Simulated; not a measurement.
# CO···H$_{6}$Si$_{2}$: what the fields show

```xyz
10

C    -0.3610   -0.3470   -3.7592
O     0.4849   -0.1589   -4.4740
Si   -0.2432   -0.0747   -0.1111
Si    0.2088    0.2001    2.1677
H    -0.0029    1.2016   -0.8372
H     0.6457   -1.1204   -0.6857
H    -1.6580   -0.4831   -0.3137
H    -0.6742    1.2482    2.7468
H     1.6252    0.6089    2.3681
H    -0.0253   -1.0746    2.8982
```

Geometry: PBE0-D4/def2-TZVP.

Level of theory: RKS PBE0-D4/def2-TZVPPD.

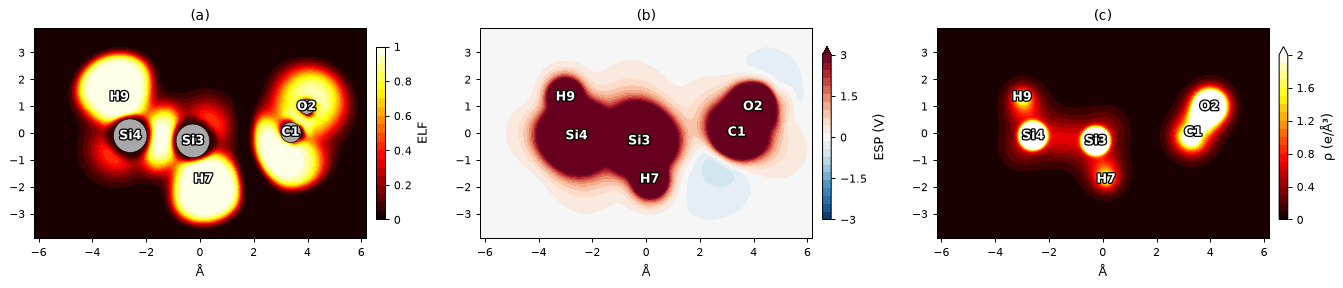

Figure 1. (a) electron localisation function; (b) molecular electrostatic potential; (c) electron density on the plane of atoms Si4, Si3 and H7. Grey discs cover the atomic cores in the ELF map.

### Interpret the plot.

The plane passes through C, O, Si and H nuclei.
C1···Si3 (3.66 Å): the density falls to about 0.03 e/Å³ on the way; the ELF dips to about 0 between them; a weak contact between the two molecules.
C–O (1.12 Å): ρ at the midpoint is about 4.3 e/Å³; the ELF peaks at about 0.85 between the atoms; a multiple bond.
Si–Si (2.34 Å): ρ is about 0.64 e/Å³ halfway; the ELF peaks at about 1 between the atoms (localised, covalent bonding).
Si–H (1.49 Å): the density is about 0.8 e/Å³ at the midpoint; the ELF climbs to about 1 towards the hydrogen, as it does in any bond to H.
The ELF also peaks beside C1 and O2, away from the bonds: lone-pair regions.
Outside the dense part of the complex the potential is most negative (−0.7 V) near C1.

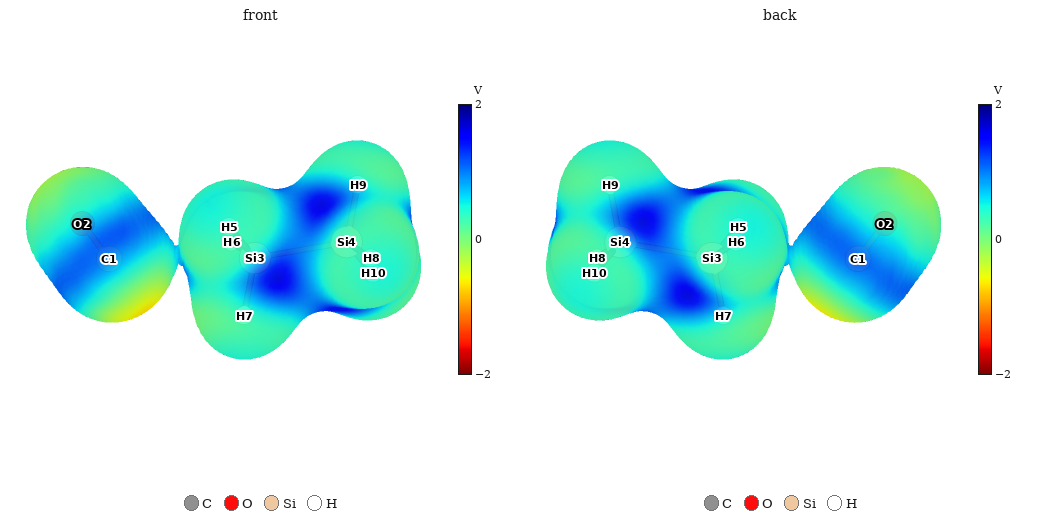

Figure 2. The molecular electrostatic potential painted on the density surface at 0.004 e/bohr³, seen from the front and from behind; the colour scale runs from red (negative) to blue (positive).

### Describe the electrostatic potential map.

The most negative region (about −0.6 V) lies over C1, the most positive (about +1.6 V) over Si3 and Si4.

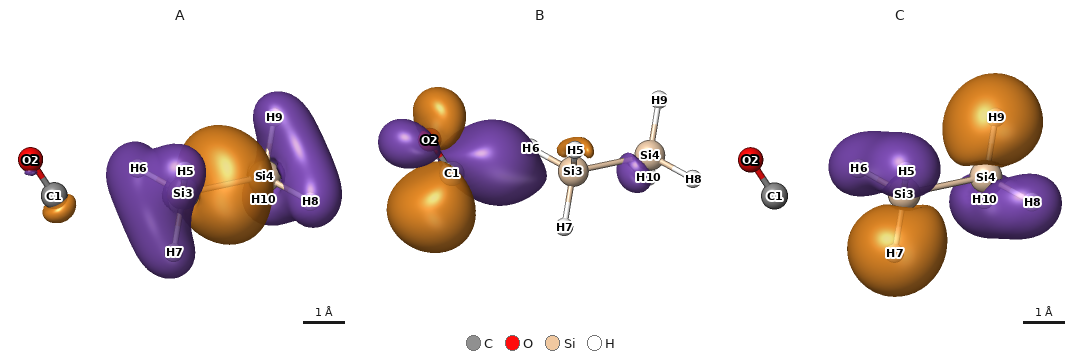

Figure 3. Three frontier orbitals at ±0.08 Å⁻³ᐟ² (orange and purple are the two phases), in no order.

### Which picture is the HOMO−1, the HOMO and the LUMO?

C is the HOMO−1 (−9.55 eV). By Hirshfeld shares it lies mainly on Si4 (about 20 %), Si3 (about 20 %), H9 (about 20 %) and H7 (about 20 %). A is the HOMO (−8.34 eV). It lies mainly on Si4 (about 35 %) and Si3 (about 35 %). B is the LUMO (−0.80 eV). It lies mainly on C1 (about 60 %) and O2 (about 25 %); π-antibonding (π*) across C1–O2.

### What is the HOMO–LUMO gap?

7.54 eV between the orbital energies.

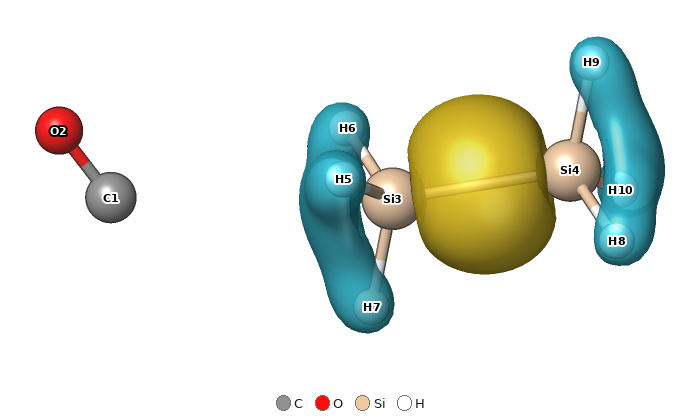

Figure 4. The HOMO at ±0.15 Å⁻³ᐟ² (yellow and cyan are the two phases), seen at a tilt.

### Describe this orbital and give its energy.

Its weight (Hirshfeld) is mainly on Si4 (about 35 %) and Si3 (about 35 %). Its energy is −8.34 eV.

Timing: the PBE0-D4/def2-TZVPPD run behind this (10 atoms in its input) needed 3.2 s on 4 threads of Arm Neoverse V1. Launch command: `dft run in.yaml --threads 4 --pin off --events-out ev --progress --plain --max-ram 9574MiB`. The host was shared, and the program was a development build.
